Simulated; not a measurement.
# Single-point calculation, with input and output: SnH2

System: SnH2.
Method: HF/def2-TZVPP, RHF, core potentials def2-TZVPP.

The geometry was optimised with B3LYP/def2-SVP.

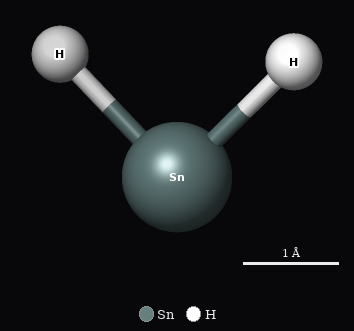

The structure (ball-and-stick view, seen at a tilt). Sticks mark near contacts. Bond lengths as drawn: H–Sn 1.79 Å.

**Input**
```yaml
crystal:
  periodic: [false, false, false]
  atoms:
    - {symbol: Sn, position_ang: [-0.139698, -0.336653, -0.550352]}
    - {symbol: H, position_ang: [1.221022, -0.859068, 0.491040]}
    - {symbol: H, position_ang: [0.526777, 1.325321, -0.601588]}
basis:
  gaussian:
    orbitals: def2-TZVPP
magnetization:
  spin_polarized: false
hamiltonian:
  xc: hf
```

Run as:
```bash
dft run input.yaml --threads 1 --pin off --max-ram 3480MiB --events-out events.jsonl --progress --plain --runs-dir runs
```

**The program's output**
```
Functional definition: HF
  name "HF"
  exchange = exact_x
  correlation = 0
646 factors; their error is unknown
mean field evaluation 1: about -5835.4856 eV, gradient 8.0e0 eV
mean field evaluation 2: about -5835.8057 eV, gradient 2.8e0 eV
mean field evaluation 4: about -5835.8419 eV, gradient 1.8e-1 eV
mean field evaluation 8: about -5836.1722 eV, gradient 9.7e-2 eV
mean field -5836.17226973 eV, -214.4753750130 hartree, gradient 2.1e-5 eV, S^2 0.000000; 0 other end points of the search recorded, 0 dependent functions left out
reference -5836.17226973 eV, -214.4753750130 hartree; 12, 12 occupied and 66, 66 virtual orbitals, 646 factors
Total energy: -5836.17226973 eV, -214.4753750130 hartree
```

**Key numbers**

- outcome: converged
- total energy: −214.475375 hartree
- basis functions: 78
- SCF solution under orbital rotations: stable
- hardware: 1 thread of Intel Xeon @ 2.50GHz (Skylake/Cascade Lake), 32 GiB of memory available, shared host
- peak memory: 0.11 GiB

Cost: the run behind this (3 atoms in its input) took 0.36 s of wall time on one thread of Intel Xeon Platinum 8259CL (Skylake/Cascade Lake). The machine was shared with other jobs. The program was a development build.
